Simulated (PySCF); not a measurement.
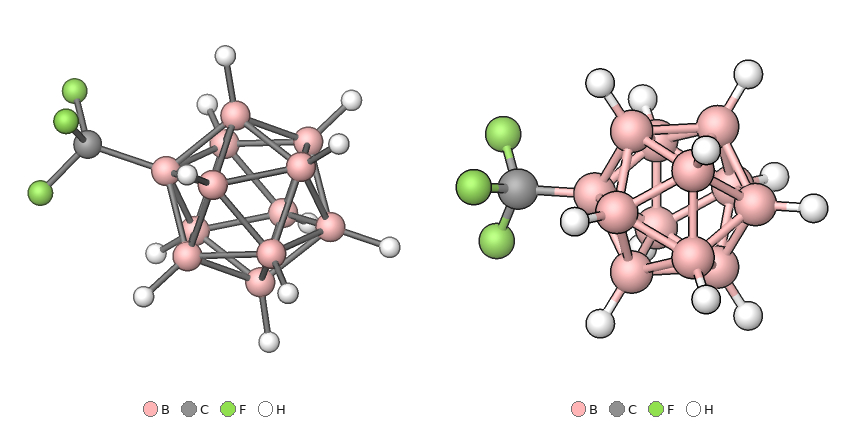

The same structure drawn twice, from different directions.

Charge −2, singlet. The computed structure is the end point of a PBE0-D3(BJ)/def2-SVP optimisation. No frequency run is at hand to confirm it as a minimum.

What does the picture show?

It has 27 atoms: 1 carbon, 11 hydrogen, 12 boron and 3 fluorine (CH11B12F3(2-)). This geometry has Cs symmetry. Coordination, clear cases only: 1 C tetrahedral.

More results for the same structure follow; atom numbers are the same in all pictures, views and colours differ.

**Shape**

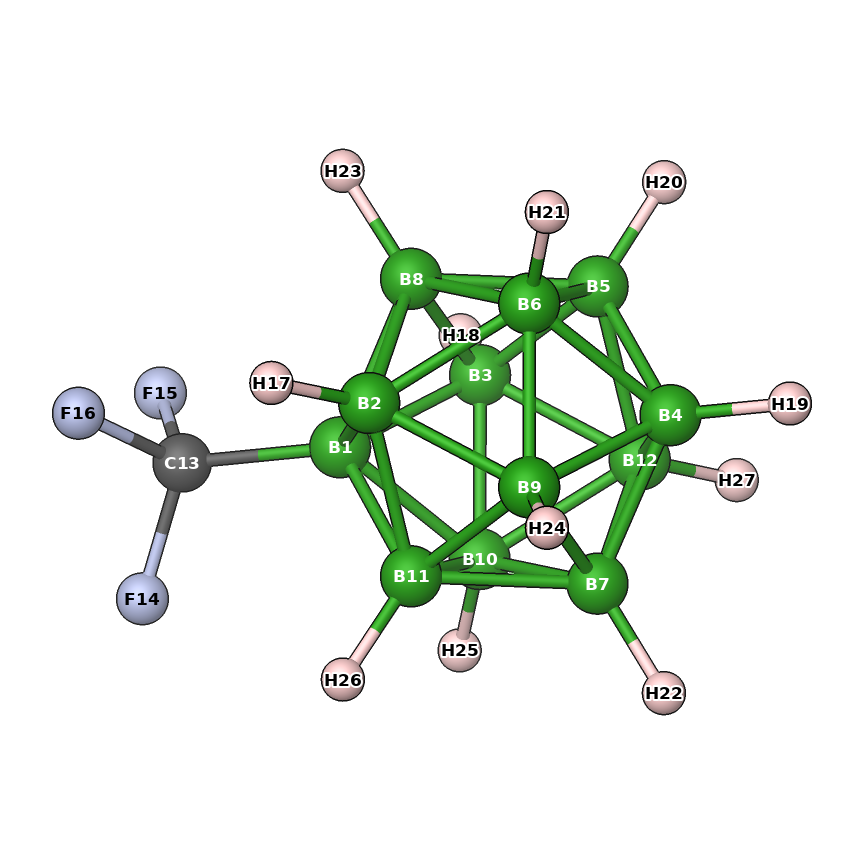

Numbered structure. No frequency run is at hand to confirm it as a minimum.

List the bonds and their lengths. The first entries will do.

```csv
bond,length (Å)
B1–B2,1.779
B1–B3,1.779
B1–B8,1.775
B1–B10,1.775
B1–B11,1.775
B1–C13,1.611
B2–B6,1.780
B2–B8,1.788
B2–B9,1.779
B2–B11,1.787
B3–B5,1.780
B3–B8,1.788
B3–B10,1.786
B3–B12,1.779
B4–B5,1.784
B4–B6,1.784
B4–B7,1.783
B4–B9,1.783
B4–B12,1.783
B5–B6,1.783
B5–B8,1.784
B5–B12,1.784
B6–B8,1.784
B6–B9,1.785
```

**Electronic properties**

No frequency run is at hand to confirm it as a minimum. Level of theory: PBE0/pcSseg-1, gas phase (PySCF 2.14.0).

**Give the HOMO energy (Kohn–Sham orbital) at this level.**

−0.24 eV.

**NMR shielding**

The questions are on isotropic NMR shieldings of the H atoms. No frequency run is at hand to confirm it as a minimum. Method: GIAO PBE0/pcSseg-1 NMR shielding, non-relativistic, gas phase (PySCF 2.14.0).

**Which H atom is the most shielded (lowest chemical shift)?**

H24, H27 (30.04 to 30.05 ppm).

**Which H atom is the least shielded (highest chemical shift)?**

H17, H18 (29.70 to 29.71 ppm).

**How wide is the range of H shifts?**

0.35 ppm.

List the isotropic NMR shieldings of the H atoms.

| atom | σ (ppm) |
| --- | --- |
| H17 | 29.70 |
| H18 | 29.71 |
| H19 | 29.98 |
| H20 | 29.98 |
| H21 | 29.97 |
| H22 | 29.93 |
| H23 | 29.85 |
| H24 | 30.04 |
| H25 | 29.80 |
| H26 | 29.79 |
| H27 | 30.05 |

**Charges**

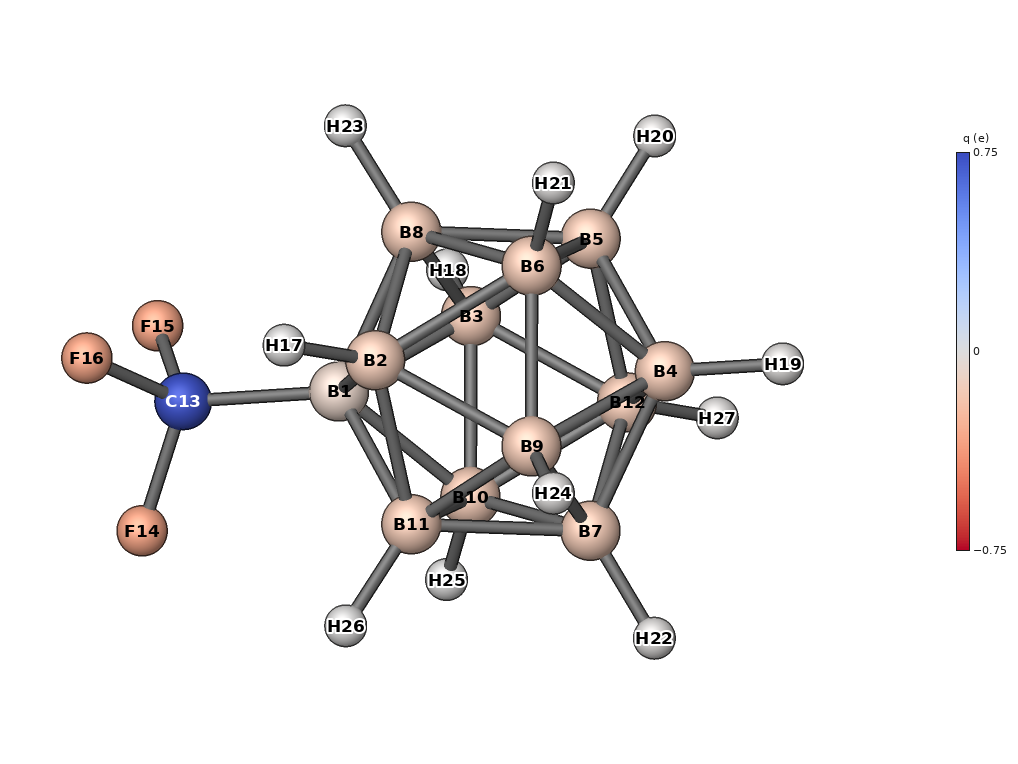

Atoms are coloured by their IAO charges. No frequency run is at hand to confirm it as a minimum. Level of theory: PBE0/pcSseg-1, gas phase (PySCF 2.14.0).

**Which atom carries the highest charge (most positive or least negative)?**

C13 (0.72 e).

**And the lowest?**

F14, F15, F16 (−0.32 e).

List the IAO charges.

| atom | value (e) |
| --- | --- |
| B1 | −0.07 |
| B2 | −0.15 |
| B3 | −0.15 |
| B4 | −0.15 |
| B5 | −0.15 |
| B6 | −0.15 |
| B7 | −0.15 |
| B8 | −0.15 |
| B9 | −0.15 |
| B10 | −0.15 |
| B11 | −0.15 |
| B12 | −0.15 |
| C13 | 0.72 |
| F14 | −0.32 |
| F15 | −0.32 |
| F16 | −0.32 |
| H17 | 0.00 |
| H18 | 0.00 |
| H19 | −0.01 |
| H20 | −0.01 |
| H21 | −0.01 |
| H22 | −0.01 |
| H23 | 0.00 |
| H24 | −0.01 |
| H25 | 0.00 |
| H26 | 0.00 |
| H27 | −0.01 |

Time and hardware: the PBE0/pcSseg-1 NMR shielding run behind this (27 atoms in its input) needed 4 min of wall time on one thread of Arm Neoverse N1, with a peak memory of 1.9 GiB. The host was shared with other jobs, which can slow a run.
